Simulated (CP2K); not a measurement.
# AM1 run of C3H7BO (SMILES B/C=C/CO)

What is the vertical electron affinity of C3H7BO at AM1? Input form: an ASE script.

The calculation is run with CP2K 2026.2.

6 further runs of the same task are left out: 3 that didn't finish, 3 set aside as unsound or not needed.

### Step 1. The structure to begin with

The species is C3H7BO (12 atoms), meant as a singlet with charge 0. As SMILES, `B/C=C/CO`. Geometry: relaxed at GFN2-xTB. This is one conformer, not always the lowest.

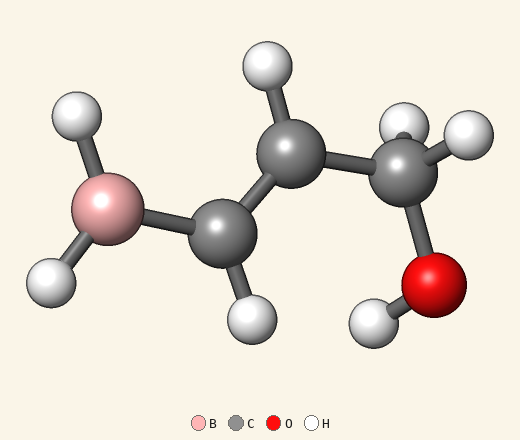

The structure, seen from a chosen angle (boron pink, carbon grey, oxygen red, hydrogen white).

### Step 2. Energy and gradient at AM1

The input, calc.py:

```python
import numpy as np
from ase import Atoms
from ase.calculators.cp2k import CP2K

atoms = Atoms(['B', 'C', 'C', 'C', 'O', 'H', 'H', 'H', 'H', 'H', 'H', 'H'],
              positions=[(-0.654560, 1.840610, 1.238010),
                         (-0.568720, 0.586680, 0.354180),
                         (0.555400, -0.118180, 0.173680),
                         (0.704250, -1.334520, -0.687080),
                         (-0.438040, -1.708230, -1.411010),
                         (0.299910, 2.220700, 1.798420),
                         (-1.664410, 2.421210, 1.341640),
                         (-1.457660, 0.222160, -0.152590),
                         (1.472650, 0.180960, 0.664370),
                         (1.559360, -1.176720, -1.368020),
                         (0.950450, -2.194800, -0.053980),
                         (-0.758630, -0.939870, -1.897630)])
atoms.set_cell([11.2, 12.6, 11.7])
atoms.center()
inp = """
&FORCE_EVAL
    METHOD QS
    &DFT
        &QS
            METHOD AM1
            EPS_DEFAULT 1.0E-10
            &SE
                &COULOMB
                    CUTOFF [angstrom] 50
                    RC_RANGE [angstrom] 0
                &END COULOMB
                &EXCHANGE
                    CUTOFF [angstrom] 50
                    RC_RANGE [angstrom] 0
                &END EXCHANGE
            &END SE
        &END QS
        &POISSON
            PERIODIC NONE
            POISSON_SOLVER ANALYTIC
        &END POISSON
        &SCF
            SCF_GUESS ATOMIC
            EPS_SCF 1.0E-07
            MAX_SCF 50
            &OT
                MINIMIZER CG
                PRECONDITIONER FULL_ALL
            &END OT
            &OUTER_SCF
                EPS_SCF 1.0E-07
                MAX_SCF 8
            &END OUTER_SCF
        &END SCF
        &PRINT
            &MOMENTS
                PERIODIC F
                REFERENCE COM
                MAX_MOMENT 1
            &END MOMENTS
            &MO_CUBES
                NLUMO 3
                NHOMO -1
                WRITE_CUBE F
            &END MO_CUBES
            &HIRSHFELD OFF
            &END HIRSHFELD
        &END PRINT
    &END DFT
    &SUBSYS
    &END SUBSYS
&END FORCE_EVAL
"""
cp2k = CP2K(command="cp2k.psmp -s", label="job", inp=inp, basis_set=None, basis_set_file=None, potential_file=None, pseudo_potential=None, xc=None, cutoff=None, max_scf=None, charge=None, uks=False,
            force_eval_method=None, print_level="LOW", poisson_solver=None, stress_tensor=False)
atoms.calc = cp2k
print("E / eV:", round(atoms.get_potential_energy(), 6))
forces = atoms.get_forces()
print(np.array2string(forces, precision=5, suppress_small=True))
print("largest force / (eV/A): %.4f" % np.linalg.norm(forces, axis=1).max())
```

Launch:

```sh
$ OMP_NUM_THREADS=1 python calc.py
```

The program printed:

```text
E / eV: -869.382711
[[ 0.00308 -0.89926 -0.68239]
 [ 0.48962 -0.07833  0.11965]
 [-0.52393 -0.05854 -0.28837]
 [-0.24013  1.09412  0.32121]
 [-0.46596 -0.25013 -0.16797]
 [ 0.69054  0.18286  0.35747]
 [-0.72041  0.29178  0.00568]
 [-0.67402  0.20768 -0.04589]
 [ 0.72368  0.16198  0.35438]
 [ 0.55861  0.18929 -0.62452]
 [ 0.0755  -0.92389  0.64591]
 [ 0.08342  0.08243  0.00486]]
largest force / (eV/A): 1.1653
```

job.out, shortened:

```text
CP2K| version string:                                       CP2K version 2026.2
[...]
 GLOBAL| Method name                                                        CP2K
[...]
 GLOBAL| Run type                                                   ENERGY_FORCE
[...]
 *** WARNING in qs_kind_types.F:2264 :: Information provided in the input ***
 *** file regarding BASIS for KIND <B> will be ignored!                   ***
 *** WARNING in qs_kind_types.F:2264 :: Information provided in the input ***
 *** file regarding BASIS for KIND <C> will be ignored!                   ***
 *** WARNING in qs_kind_types.F:2264 :: Information provided in the input ***
 *** file regarding BASIS for KIND <O> will be ignored!                   ***
 *** WARNING in qs_kind_types.F:2264 :: Information provided in the input ***
 *** file regarding BASIS for KIND <H> will be ignored!                   ***
[...]
                             - Atoms:                                         12
[...]
                             - Spherical basis functions:                     27
[...]
 Number of electrons:                                                         28
[...]
     1 OT CG       0.15E+00    0.0     0.36290970       -25.6182016141 -2.56E+01
[...]
     4 OT CG       0.40E+00    0.0     0.00000004       -31.9492281532 -2.03E-12
  *** SCF run converged in     4 steps ***
  Core-core repulsion energy [eV]:                           1984.65717480161629
  Core Hamiltonian energy [eV]:                             -1357.46730459892410
  Two-electron integral energy [eV]:                        -2993.14516280142425
  Electronic energy [eV]:                                   -2854.03988599963623
  Total energy [eV]:                                         -869.38271119801982
  Atomic reference energy [eV]:                               868.55335517834465
  Heat of formation [kcal/mol]:                               -19.12540567669741
[...]
 SE_DIPOLE| Moment [Debye]         -1.16828629      -0.68132761       0.28008773
 SE_DIPOLE| Derivative [a.u.]       0.00000000       0.00000000       0.00000000
 *** WARNING in qs_scf_post_se.F:140 :: Printing of MO cube files not ***
 *** implemented for Semi-Empirical method.                           ***
 ENERGY| Total FORCE_EVAL ( QS ) energy [hartree]            -31.949228153222101
[...]
```

Wall time 1.4 s (1 thread of Arm Neoverse V1, shared host).

### Step 3. The doublet anion, same level

The input, cp2k_ase.py:

```python
import numpy as np
from ase import Atoms
from ase.calculators.cp2k import CP2K

atoms = Atoms(['B', 'C', 'C', 'C', 'O', 'H', 'H', 'H', 'H', 'H', 'H', 'H'],
              positions=[(-0.654560, 1.840610, 1.238010),
                         (-0.568720, 0.586680, 0.354180),
                         (0.555400, -0.118180, 0.173680),
                         (0.704250, -1.334520, -0.687080),
                         (-0.438040, -1.708230, -1.411010),
                         (0.299910, 2.220700, 1.798420),
                         (-1.664410, 2.421210, 1.341640),
                         (-1.457660, 0.222160, -0.152590),
                         (1.472650, 0.180960, 0.664370),
                         (1.559360, -1.176720, -1.368020),
                         (0.950450, -2.194800, -0.053980),
                         (-0.758630, -0.939870, -1.897630)])
atoms.set_cell([11.2, 12.6, 11.7])
atoms.center()
cp2k_input = """
&FORCE_EVAL
   METHOD Quickstep
   &DFT
      CHARGE -1
      MULTIPLICITY 2
      SPIN_POLARIZED T
      # Quickstep
      &QS
         METHOD AM1
         EPS_DEFAULT 1.0E-10
         &SE
            &COULOMB
               CUTOFF [angstrom] 50
               RC_RANGE [angstrom] 0
            &END COULOMB
            &EXCHANGE
               CUTOFF [angstrom] 50
               RC_RANGE [angstrom] 0
            &END EXCHANGE
         &END SE
      &END QS
      # no periodic images
      &POISSON
         PERIODIC NONE
         POISSON_SOLVER ANALYTIC
      &END POISSON
      &SCF
         SCF_GUESS ATOMIC
         EPS_SCF 1.0E-07
         MAX_SCF 100
         ADDED_MOS 2
         &DIAGONALIZATION
            ALGORITHM STANDARD
         &END DIAGONALIZATION
         &MIXING
            METHOD DIRECT_P_MIXING
            ALPHA 0.4
         &END MIXING
      &END SCF
      # extra output
      &PRINT
         &MOMENTS
            PERIODIC F
            REFERENCE COM
            MAX_MOMENT 1
         &END MOMENTS
         &MO ON
            ENERGIES T
            OCCUPATION_NUMBERS T
            NDIGITS 6
            &EACH
               QS_SCF 0
            &END EACH
            ADD_LAST NUMERIC
         &END MO
         &HIRSHFELD OFF
         &END HIRSHFELD
      &END PRINT
   &END DFT
   &SUBSYS
   &END SUBSYS
&END FORCE_EVAL
"""
calculator = CP2K(command="cp2k.psmp -s", label="job", inp=cp2k_input, basis_set=None, basis_set_file=None, potential_file=None, pseudo_potential=None, xc=None, cutoff=None, max_scf=None, charge=None, uks=False,
            force_eval_method=None, print_level="LOW", poisson_solver=None, stress_tensor=False)
atoms.calc = calculator
print("E / eV:", round(atoms.get_potential_energy(), 6))
forces = atoms.get_forces()
print(np.array2string(forces, precision=5, suppress_small=True))
print("largest force / (eV/A): %.4f" % np.linalg.norm(forces, axis=1).max())
```

Launch:

```sh
$ OMP_NUM_THREADS=1 python cp2k_ase.py
```

The program printed:

```text
E / eV: -869.620422
[[ 0.18966 -3.49782 -2.4978 ]
 [-2.25467  3.7339   2.02335]
 [ 2.22129 -1.95878 -0.95278]
 [-0.17479  1.78689  1.1328 ]
 [-0.5812  -0.5149  -0.68839]
 [ 0.67063  0.4249   0.50699]
 [-0.80649  0.53087  0.1508 ]
 [-0.57824  0.24879  0.02408]
 [ 0.54672  0.07303  0.22987]
 [ 0.59401  0.04095 -0.76173]
 [ 0.08584 -1.02129  0.53575]
 [ 0.08724  0.15347  0.29706]]
largest force / (eV/A): 4.8083
```

job.out, shortened:

```text
CP2K| version string:                                       CP2K version 2026.2
[...]
 GLOBAL| Method name                                                        CP2K
[...]
 GLOBAL| Run type                                                   ENERGY_FORCE
[...]
 *** WARNING in qs_kind_types.F:2264 :: Information provided in the input ***
 *** file regarding BASIS for KIND <B> will be ignored!                   ***
 *** WARNING in qs_kind_types.F:2264 :: Information provided in the input ***
 *** file regarding BASIS for KIND <C> will be ignored!                   ***
 *** WARNING in qs_kind_types.F:2264 :: Information provided in the input ***
 *** file regarding BASIS for KIND <O> will be ignored!                   ***
 *** WARNING in qs_kind_types.F:2264 :: Information provided in the input ***
 *** file regarding BASIS for KIND <H> will be ignored!                   ***
[...]
                             - Atoms:                                         12
[...]
                             - Spherical basis functions:                     27
[...]
 Number of electrons:                                                         15
[...]
     1 P_Mix/Diag. 0.40E+00    0.0     0.35240005       -23.8832488972 -2.39E+01
[...]
    25 DIIS/Diag.  0.17E-06    0.0     0.00000008       -31.9579638661 -5.90E-13
  *** SCF run converged in    25 steps ***
  Core-core repulsion energy [eV]:                           1984.65717480161629
  Core Hamiltonian energy [eV]:                             -1381.63046377436262
  Two-electron integral energy [eV]:                        -2945.29426612409725
  Electronic energy [eV]:                                   -2854.27759683641125
  Total energy [eV]:                                         -869.62042203479473
  Atomic reference energy [eV]:                               868.55335517834465
  Heat of formation [kcal/mol]:                               -24.60714823262243
[...]
 SE_DIPOLE| Moment [Debye]         -1.24073199       3.21756537       3.27124274
 SE_DIPOLE| Derivative [a.u.]       0.00000000       0.00000000       0.00000000
 ENERGY| Total FORCE_EVAL ( QS ) energy [hartree]            -31.957963866114611
[...]
```

It took 0.88 s on 1 thread of Arm Neoverse V1, shared host.

### Step 4. Outcome

Level: AM1.

```
                                         quantity           value
                     singlet C3H7BO: total energy    -31.94923 Eh
                    singlet C3H7BO: dipole moment          1.38 D
                singlet C3H7BO: heat of formation  -19.1 kcal/mol
                      doublet anion: total energy    -31.95796 Eh
doublet anion: HOMO energy (highest over α and β)        -0.62 eV
 doublet anion: LUMO energy (lowest over α and β)         7.03 eV
                 doublet anion: heat of formation  -24.6 kcal/mol
vertical electron affinity (to the doublet anion)        0.238 eV
```

What this shows: At fixed nuclei the extra electron is bound by 0.24 eV (5.5 kcal/mol). A minimal valence basis can't be trusted even for the sign of an electron affinity.
